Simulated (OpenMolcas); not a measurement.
Multiconfigurational calculation for Pr³⁺ complex

System: Pr³⁺ with 2 ligands (Cl; linear, 2.49 Å), with no charges around it.
Method: state-averaged CASSCF, active space 2 electrons in the shell 4f, basis ANO-RCC-VDZP on the metal and ANO-RCC-VDZP on the ligands, DKH2 scalar Hamiltonian, spin-orbit coupling by RASSI with atomic mean-field integrals (OpenMolcas).

Input:
```
&GATEWAY
Coord
3

Pr 0.0 0.0 0.0
Cl 0.000000 0.000000 2.490000
Cl 0.000000 0.000000 -2.490000
Basis=Pr.ANO-RCC-VDZP,Cl.ANO-RCC-VDZP
Group=XYZ
NoMove
AngMom=0.0 0.0 0.0
AMFI
RICD
&SEWARD
&RASSCF
FileOrb=start.orb
Symmetry=1
Spin=3
nActEl=2 0 0
Inactive=24 21
Ras2=0 7
CIRoot=21 21 1
SDav=21
CIMx=300
Iter=150 100
PrWF=0.3
OrbListing=Nothing
MaxOrb=0
LevShft=1.0
>>> COPY $Project.JobIph JOB001
&RASSCF
FileOrb=start.orb
Symmetry=1
Spin=1
nActEl=2 0 0
Inactive=24 21
Ras2=0 7
CIRoot=28 28 1
SDav=28
CIMx=300
Iter=150 100
PrWF=0.3
OrbListing=Nothing
MaxOrb=0
CIOnly
LevShft=1.0
>>> COPY $Project.JobIph JOB002
&RASSI
NrOfJobIphs=2 21 27
1 2 3 4 5 6 7 8 9 10 11 12 13 14 15 16 17 18 19 20 21
1 2 3 4 5 6 7 8 9 10 11 12 13 14 15 16 17 18 19 20 21 22 23 24 25 26 27
IphNames
JOB001
JOB002
EJob
SpinOrbit
DIPRint=1.0
SOCoupling=1000.0
Subsets=2
Property=9
'ANGMOM' 1 'ANGMOM' 2 'ANGMOM' 3 'MLTPL  1' 1 'MLTPL  1' 2 'MLTPL  1' 3
'AMFI' 1 'AMFI' 2 'AMFI' 3
SOProperty=3
'ANGMOM' 1 'ANGMOM' 2 'ANGMOM' 3
```

The file start.orb holds starting orbitals from an earlier step. A driver script formed the levels outside the program, from RASSI's spin-orbit matrix and the active-space energies, averaged over the components of each term or state.

Hardware: 1 thread of Arm Neoverse V2, 24 GiB of memory available, shared host.

Command:
```bash
OMP_NUM_THREADS=1 MOLCAS_MEM=2457 MOLCAS_PROJECT=a pymolcas a.inp > a.log  # once for each step of the input, in one work folder
```

The program's output (extracts):
```
--- SEWARD ---
Basis set label: PR.ANO-RCC...7S6P4D2F1G.

      Electronic valence basis set:
      ------------------
      Associated Effective Charge  59.000000 au
      Associated Actual Charge     59.000000 au
      Nuclear Model: Point charge

      Shell  nPrim  nBasis  Cartesian Spherical Contaminant
         s      25       7        X
         p      22       6        X
         d      15       4                 X
         f      11       2                 X
         g       4       1                 X
                  Relativistic Douglas-Kroll-Hess integrals:
                    - DKH order of Hamiltonian: 2
                    - DKH order of Properties : 0
                  Atomic mean-field integrals
--- RASSCF ---
Wave function specifications:
      -----------------------------

      Number of closed shell electrons          90
      Number of electrons in active shells       2
      Max number of holes in RAS1 space          0
      Max nr of electrons in RAS3 space          0
      Number of inactive orbitals               45
      Number of active orbitals                  7
      Number of secondary orbitals              52
      Spin quantum number                      1.0
      State symmetry                             1
Orbital specifications:
      -----------------------

      Symmetry species                           1   2
                                                ag  au
      Frozen orbitals                            0   0
      Inactive orbitals                         24  21
      Active orbitals                            0   7
      RAS1 orbitals                              0   0
      RAS2 orbitals                              0   7
      RAS3 orbitals                              0   0
      Secondary orbitals                        30  22
      Deleted orbitals                           0   0
      Number of basis functions                 54  50
      Number of CSFs                            21
      Number of root(s) required                21
      Iter CI   SX   CI       RASSCF       Energy    max ROT     max BLB   max BLB  Level Ln srch  Step   QN
          iter iter root      energy       change     param      element    value   shift minimum  type update
 Nr of preliminary CI iterations:   1
      Total energies have been shifted. Add               -10000.00 au
        1   1   10    0  -151.20295142    0.00E+00  -8.57E-02   24  27 1  2.62E-01*  0.86   0.00    SX    NO
        2   1    9    0  -151.46536584   -2.62E-01* -5.46E-02   24  27 1  1.74E-01*  0.94   0.00    SX    NO
        3   1    9    0  -151.52737604   -6.20E-02* -3.46E-02   24  27 1  1.13E-01*  0.97   0.00    SX    NO
        4   1    9    0  -151.54989460   -2.25E-02*  2.24E-02   24  27 1  7.32E-02*  0.99   0.00    SX    NO
        5   1    9    0  -151.55975985   -9.87E-03*  2.96E-02   24  27 1  4.85E-02*  1.00   2.50    LS   YES
        6   1    9    0  -151.56689016   -7.13E-03*  1.34E-02   22  26 1 -1.77E-02*  1.02   1.48    LS   YES
        7   1    9    0  -151.56774489   -8.55E-04*  5.24E-03   24  45 1  1.98E-02*  1.02   1.06    QN   YES
        8   1    8    0  -151.56874994   -1.01E-03*  5.77E-03   24  39 1 -1.45E-02*  1.02   2.14    LS   YES
        9   1    8    0  -151.56914587   -3.96E-04*  3.70E-03   24  39 1 -9.18E-03*  1.01   1.03    QN   YES
       10   1    8    0  -151.56929224   -1.46E-04*  4.08E-03   24  39 1 -6.50E-03*  1.02   2.12    LS   YES
        ...
       19   1    5    0  -151.56939911   -3.83E-08* -3.50E-05   20  28 1  7.38E-05   1.02   1.00    QN   YES
       20   1    5    0  -151.56939913   -2.47E-08* -4.23E-05   24  45 1  4.92E-05   1.02   1.90    QN   YES
       21   1    4    0  -151.56939914   -1.19E-08* -1.80E-05   24  27 1  2.73E-05   1.02   1.18    QN   YES
       22   1    4    0  -151.56939915   -1.81E-09  -1.82E-05   24  27 1  1.54E-05   1.02   1.90    QN   YES
      Convergence after 22 iterations
       23   1    4    0  -151.56939915   -1.11E-09  -1.82E-05   21  25 2  5.78E-06   1.02   1.90    QN   YES
      Natural orbitals and occupation numbers for root  1
      sym 2:   0.500000   0.500000  -0.000000   0.500000  -0.000000   0.500000  -0.000000
      Natural orbitals and occupation numbers for root  2
      sym 2:   0.500000   0.500000  -0.000000   0.500000  -0.000000   0.500000  -0.000000
      Natural orbitals and occupation numbers for root  3
      sym 2:   0.500000  -0.000000   0.500000  -0.000000   0.500000  -0.000000   0.500000
::    RASSCF root number  1 Total energy: -10151.60367272
::    RASSCF root number  2 Total energy: -10151.60367272
::    RASSCF root number  3 Total energy: -10151.59847795
::    RASSCF root number  4 Total energy: -10151.59847795
::    RASSCF root number  5 Total energy: -10151.59560927
::    RASSCF root number  6 Total energy: -10151.59491680
::    RASSCF root number  7 Total energy: -10151.59491680
::    RASSCF root number  8 Total energy: -10151.59349735
::    RASSCF root number  9 Total energy: -10151.59349735
::    RASSCF root number 10 Total energy: -10151.59331108
::    RASSCF root number 11 Total energy: -10151.59331108
::    RASSCF root number 12 Total energy: -10151.57080536
::    RASSCF root number 13 Total energy: -10151.56900794
::    RASSCF root number 14 Total energy: -10151.56900794
::    RASSCF root number 15 Total energy: -10151.56889132
::    RASSCF root number 16 Total energy: -10151.56889132
::    RASSCF root number 17 Total energy: -10151.56732130
::    RASSCF root number 18 Total energy: -10151.56732130
::    RASSCF root number 19 Total energy: -10151.47861996
::    RASSCF root number 20 Total energy: -10151.46707730
::    RASSCF root number 21 Total energy: -10151.46707730
--- RASSCF ---
Wave function specifications:
      -----------------------------

      Number of closed shell electrons          90
      Number of electrons in active shells       2
      Max number of holes in RAS1 space          0
      Max nr of electrons in RAS3 space          0
      Number of inactive orbitals               45
      Number of active orbitals                  7
      Number of secondary orbitals              52
      Spin quantum number                      0.0
      State symmetry                             1
Orbital specifications:
      -----------------------

      Symmetry species                           1   2
                                                ag  au
      Frozen orbitals                            0   0
      Inactive orbitals                         24  21
      Active orbitals                            0   7
      RAS1 orbitals                              0   0
      RAS2 orbitals                              0   7
      RAS3 orbitals                              0   0
      Secondary orbitals                        30  22
      Deleted orbitals                           0   0
      Number of basis functions                 54  50
      Number of CSFs                            28
      Number of root(s) required                28
      Iter CI   SX   CI       RASSCF       Energy    max ROT     max BLB   max BLB  Level Ln srch  Step   QN
          iter iter root      energy       change     param      element    value   shift minimum  type update
 Nr of preliminary CI iterations:   1
        1   1    0    0-10151.50656807    0.00E+00   0.00E+00   23  30 2 -5.13E-03*  0.00   0.00    SX    NO
      Natural orbitals and occupation numbers for root  1
      sym 2:   0.460142   0.460142   0.269929   0.269929   0.000000   0.269929   0.269929
      Natural orbitals and occupation numbers for root  2
      sym 2:   0.460142   0.460142   0.269929   0.269929  -0.000000   0.269929   0.269929
      Natural orbitals and occupation numbers for root  3
      sym 2:   0.784306  -0.000000   0.180447   0.035246   0.784306   0.035246   0.180447
::    RASSCF root number  1 Total energy: -10151.56968615
::    RASSCF root number  2 Total energy: -10151.56968615
::    RASSCF root number  3 Total energy: -10151.56582253
::    RASSCF root number  4 Total energy: -10151.56582253
::    RASSCF root number  5 Total energy: -10151.56559638
::    RASSCF root number  6 Total energy: -10151.56559638
::    RASSCF root number  7 Total energy: -10151.56523742
::    RASSCF root number  8 Total energy: -10151.56413465
::    RASSCF root number  9 Total energy: -10151.56413465
::    RASSCF root number 10 Total energy: -10151.50414722
::    RASSCF root number 11 Total energy: -10151.50414722
::    RASSCF root number 12 Total energy: -10151.50186635
::    RASSCF root number 13 Total energy: -10151.49906825
::    RASSCF root number 14 Total energy: -10151.49906825
::    RASSCF root number 15 Total energy: -10151.49265408
::    RASSCF root number 16 Total energy: -10151.49265408
::    RASSCF root number 17 Total energy: -10151.48920896
::    RASSCF root number 18 Total energy: -10151.48920896
::    RASSCF root number 19 Total energy: -10151.48503586
::    RASSCF root number 20 Total energy: -10151.48503586
::    RASSCF root number 21 Total energy: -10151.48041489
::    RASSCF root number 22 Total energy: -10151.48041489
::    RASSCF root number 23 Total energy: -10151.47599204
::    RASSCF root number 24 Total energy: -10151.47599204
::    RASSCF root number 25 Total energy: -10151.47246554
::    RASSCF root number 26 Total energy: -10151.47246554
::    RASSCF root number 27 Total energy: -10151.47084608
::    RASSCF root number 28 Total energy: -10151.31750310
--- RASSI ---
SPIN-FREE ENERGIES:
  (Shifted by EMIN (a.u.) =     -10151.6036727207)

 SF State       Relative EMIN(au)   Rel lowest level(eV)    D:o, cm**(-1)      Abs_M

     1             0.0000000000        0.0000000000              0.0000         5.0
     2             0.0000000000        0.0000000000              0.0000         5.0
     3             0.0051947746        0.1413570189           1140.1212         4.0
     4             0.0051947746        0.1413570189           1140.1212         4.0
     5             0.0080634511        0.2194176811           1769.7229         0.0
     6             0.0087559222        0.2382607814           1921.7028         1.0
     7             0.0087559222        0.2382607814           1921.7028         1.0
     8             0.0101753739        0.2768860307           2233.2364         3.0
     9             0.0101753739        0.2768860307           2233.2364         3.0
    10             0.0103616429        0.2819546662           2274.1177         2.0
    11             0.0103616429        0.2819546662           2274.1177         2.0
    12             0.0328673584        0.8943663857           7213.5514         0.0
    22             0.0339865673        0.9248216105           7459.1893         4.0
    23             0.0339865673        0.9248216105           7459.1893         4.0
    13             0.0346647823        0.9432767791           7608.0403         1.0
    14             0.0346647823        0.9432767791           7608.0403         1.0
    15             0.0347814028        0.9464501857           7633.6356         3.0
    16             0.0347814028        0.9464501857           7633.6356         3.0
    17             0.0363514235        0.9891726266           7978.2153         2.0
    18             0.0363514235        0.9891726266           7978.2153         2.0
    24             0.0378501944        1.0299562584           8307.1575         2.0
    25             0.0378501944        1.0299562584           8307.1575         2.0
    26             0.0380763395        1.0361099810           8356.7906         1.0
    27             0.0380763395        1.0361099810           8356.7906         1.0
    28             0.0384353014        1.0458778306           8435.5736         0.0
    29             0.0395380693        1.0758856740           8677.6032         3.0
    30             0.0395380693        1.0758856740           8677.6032         3.0
    31             0.0995254981        2.7082267696          21843.3220         1.0
    32             0.0995254981        2.7082267696          21843.3220         1.0
    33             0.1018063735        2.7702925516          22343.9163         0.0
    34             0.1046044695        2.8464326223          22958.0274         2.0
    35             0.1046044695        2.8464326223          22958.0274         2.0
    36             0.1110186414        3.0209711304          24365.7754         6.0
    37             0.1110186414        3.0209711304          24365.7754         6.0
    38             0.1144637628        3.1147176604          25121.8921         5.0
    39             0.1144637628        3.1147176604          25121.8921         5.0
    40             0.1186368622        3.2282734807          26037.7816         4.0
    41             0.1186368622        3.2282734807          26037.7816         4.0
    42             0.1232578286        3.3540163818          27051.9665         3.0
    43             0.1232578286        3.3540163818          27051.9665         3.0
Eigenvalues of complex Hamiltonian:
   -----------------------------------
  (Shifted by EMIN (a.u.) =     -10151.6036727207)

 SO State       Relative EMIN(au)   Rel lowest level(eV)    D:o, cm**(-1)      Omega

     1            -0.0112335729        0.0000000000              0.0000         4.0
     2            -0.0112335729        0.0000000000              0.0000         4.0
     3            -0.0054758726        0.1566750091           1263.6692         3.0
     4            -0.0054758726        0.1566750091           1263.6692         3.0
     5            -0.0034729249        0.2111779908           1703.2654         0.0
     6            -0.0027954965        0.2296117566           1851.9437         1.0
     7            -0.0027954965        0.2296117563           1851.9437         1.0
     8            -0.0019701221        0.2520713384           2033.0925         2.0
     9            -0.0019701221        0.2520713384           2033.0925         2.0
    10            -0.0012174812        0.2725517421           2198.2781         5.0
    11            -0.0012174812        0.2725517421           2198.2781         5.0
    12             0.0038539428        0.4105522174           3311.3269         4.0
    13             0.0038539428        0.4105522174           3311.3269         4.0
    14             0.0069526490        0.4948723092           3991.4144         0.0
    15             0.0073612476        0.5059908431           4081.0914         1.0
    16             0.0073612475        0.5059908426           4081.0914         1.0
    17             0.0073876917        0.5067104254           4086.8952         3.0
    18             0.0073876917        0.5067104254           4086.8952         3.0
    19             0.0076459209        0.5137371987           4143.5699         2.0
    20             0.0076459209        0.5137371987           4143.5699         2.0
    21             0.0088996387        0.5478525988           4418.7292         6.0
    22             0.0088996387        0.5478525988           4418.7292         6.0
    23             0.0135166983        0.6734891904           5432.0567         5.0
    24             0.0135166983        0.6734891904           5432.0567         5.0
    25             0.0169662608        0.7673565668           6189.1481         0.0
    26             0.0174330371        0.7800581986           6291.5937         1.0
    27             0.0174330371        0.7800581984           6291.5937         1.0
    28             0.0179116496        0.7930819068           6396.6370         4.0
    29             0.0179116496        0.7930819068           6396.6370         4.0
    30             0.0182865266        0.8032828311           6478.9130         2.0
    31             0.0182865266        0.8032828312           6478.9130         2.0
    32             0.0188281143        0.8180201839           6597.7777         3.0
    33             0.0188281143        0.8180201839           6597.7777         3.0
    34             0.0253394178        0.9952017785           8026.8437         0.0
    35             0.0263726441        1.0233172967           8253.6106         1.0
    36             0.0263726441        1.0233172967           8253.6106         1.0
    37             0.0268456734        1.0361890813           8357.4286         2.0
    38             0.0268456734        1.0361890814           8357.4286         2.0
    39             0.0302213754        1.1280466105           9098.3095         4.0
    40             0.0302213754        1.1280466105           9098.3095         4.0
    41             0.0321721078        1.1811287432           9526.4458         1.0
Weights of the five most important spin-orbit-free states for each spin-orbit state.

 SO State  Total energy (au)           Spin-free states, spin, and weights
 -------------------------------------------------------------------------------------------------------
    1        -0.011234       2 1.0  0.4480    1 1.0  0.4480    4 1.0  0.0718   22 0.0  0.0191    3 1.0  0.0064
    2        -0.011234       1 1.0  0.4480    2 1.0  0.4480    3 1.0  0.0718   23 0.0  0.0191    4 1.0  0.0064
    3        -0.005476       4 1.0  0.3992    3 1.0  0.3992    9 1.0  0.1445   29 0.0  0.0184    8 1.0  0.0173
    4        -0.005476       3 1.0  0.3992    4 1.0  0.3992    8 1.0  0.1445   30 0.0  0.0184    9 1.0  0.0173
    5        -0.003473       5 1.0  0.4724    6 1.0  0.2497    7 1.0  0.2497   28 0.0  0.0267   14 1.0  0.0006
    6        -0.002795       7 1.0  0.4613    5 1.0  0.2135   11 1.0  0.1479   10 1.0  0.1479   27 0.0  0.0278
    7        -0.002795       6 1.0  0.4613    5 1.0  0.2135   10 1.0  0.1479   11 1.0  0.1479   26 0.0  0.0278
    8        -0.001970      11 1.0  0.2668    9 1.0  0.2409    8 1.0  0.2409   10 1.0  0.1046    7 1.0  0.0579
    9        -0.001970      10 1.0  0.2668    8 1.0  0.2409    9 1.0  0.2409   11 1.0  0.1046    7 1.0  0.0579
   10        -0.001217       2 1.0  0.7538    1 1.0  0.1656    4 1.0  0.0403    3 1.0  0.0403   39 0.0  0.0000
   11        -0.001217       1 1.0  0.7538    2 1.0  0.1656    3 1.0  0.0403    4 1.0  0.0403   38 0.0  0.0000
   12         0.003854       3 1.0  0.7511    9 1.0  0.0823    8 1.0  0.0823    1 1.0  0.0415    2 1.0  0.0415
```

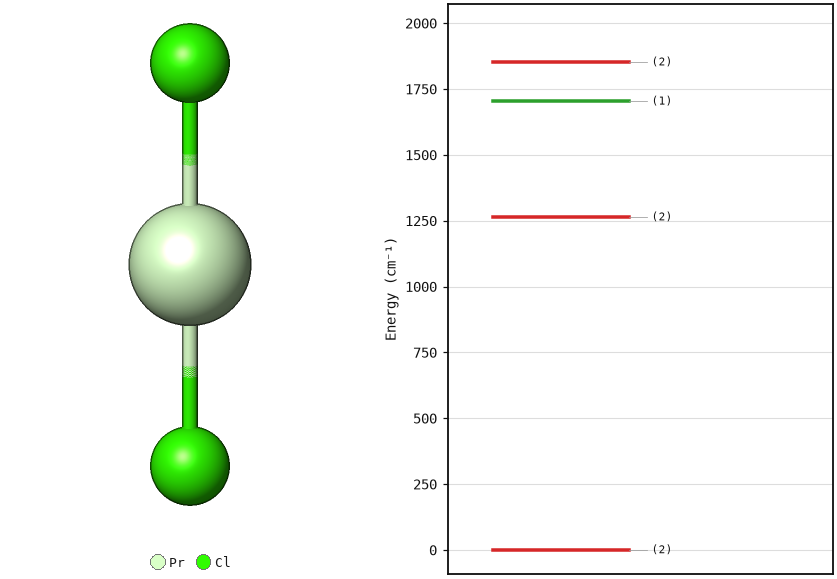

Pr³⁺ (4f²) with 2 ligands, Cl⁻, at 2.49 Å (arrangement: linear, D∞h), and its levels. Labels give the representation in O, Td, D4 or D3 as the site allows (double group for half-integer spin) where it could be assigned and, in brackets, the degeneracy; spin-free states, where drawn, share the zero of the spin-orbit levels. The ground level is doubly degenerate, 98 % from states of spin multiplicity 3 (of the 28 states of multiplicity 1, 27 enter the spin-orbit step). Its principal g values are 0.00, 0.00 and 6.21, easy-axis. The next level lies at 1,260 cm⁻¹. The lowest J multiplet spreads over 2,030 cm⁻¹. The active orbitals hold 98 to 100 % metal character (Löwdin), and the Mulliken charge of the metal is +1.88.

Summary:

```tsv
quantity	value
outcome	converged
energy of the lowest spin-free term	−10151.60367 hartree
energy of the lowest spin-orbit level	−10151.61491 hartree
largest spread among components of a term	0.0 cm⁻¹
wall time	14 s
peak memory	0.6 GiB
```

Notes:

Without dynamic correlation the splittings between terms come out too large, often by 20 to 50 %. Caveats: distances are set from ionic radii, not optimised.
